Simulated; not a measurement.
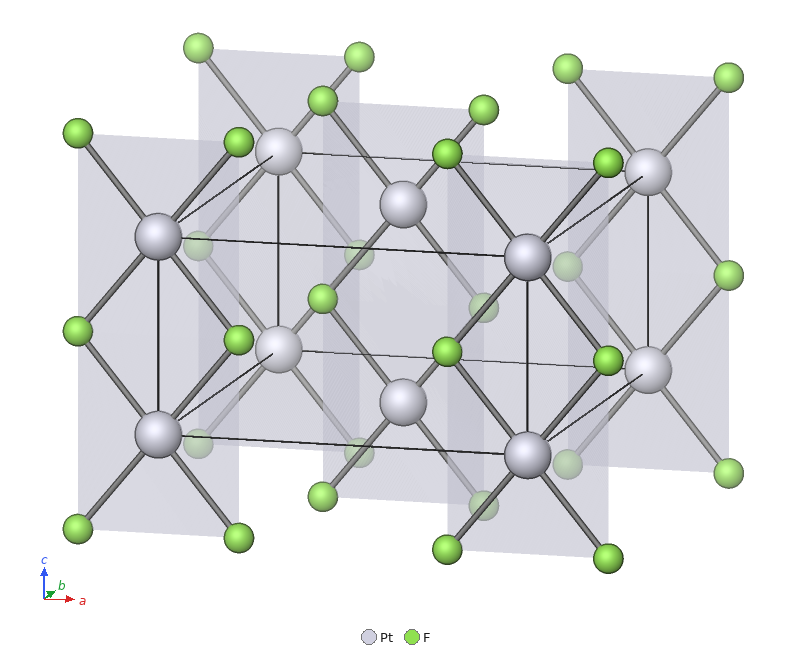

Polyhedral representation of a periodic structure, projected slightly off an axis. The parallelepiped is the conventional unit cell. Some atoms of the next cells are drawn as well.

PtF2, space group Cmmm (No. 65), a = 5.914 Å, b = 6.865 Å, c = 3.112 Å, α = 90.00°, β = 90.00°, γ = 90.00°. The structure comes from a random cell made by a generator, so it need not be a real form of the compound. Earlier steps of the study, as a rule a relaxation of our own, may have changed the cell and positions, so they can lie some per cent off the listed ones. The program was used for an electronic-structure calculation on it.

This one geometry was computed with an electronic-structure code (DFT, plane waves, PAW) at three levels of theory: PBE, HSE06 and PBEsol.

Q: Which level gives the highest pressure at this volume, and what does that say about its equilibrium volume?

A: Highest: PBE (0.0 GPa), which points to the largest equilibrium volume. Lowest, with the smallest volume: HSE06 (-2.7 GPa) and PBEsol (-3.1 GPa). Levels within 0.5 GPa of each other can't be told apart.

Q: How does the band gap change with the level of theory?

A: PBEsol: a gap of 1.19 eV, indirect; PBE: a gap of 1.27 eV, indirect; HSE06: a gap of 3.43 eV, indirect.

Q: Collect the results in a table.

A:
| level | cutoff (eV) | k-mesh of the run's cell | gap (eV) | pressure (GPa) |
| --- | --- | --- | --- | --- |
| PBE | 420 | 6×6×10 | 1.27 | 0.0 |
| HSE06 | 420 | 6×6×8 | 3.43 | -2.7 |
| PBEsol | 420 | 6×6×10 | 1.19 | -3.1 |

Gaps are taken on the k-mesh, the band path or extra points of each run.

Wall times with 3 atoms in the input: PBE single point, 26 s; PBEsol single point, 26 s; HSE06 single point, 9.2 min. They ran on one thread of AMD EPYC 9R14 (Zen 4). Launch command: `dft run input.yaml --threads 1 --pin off --max-ram 2560MiB --backend cpu --events-out ev --progress --plain --runs-dir out`. The times give a sense of scale, and aren't a controlled comparison. The hosts were shared, and the program was a development build.
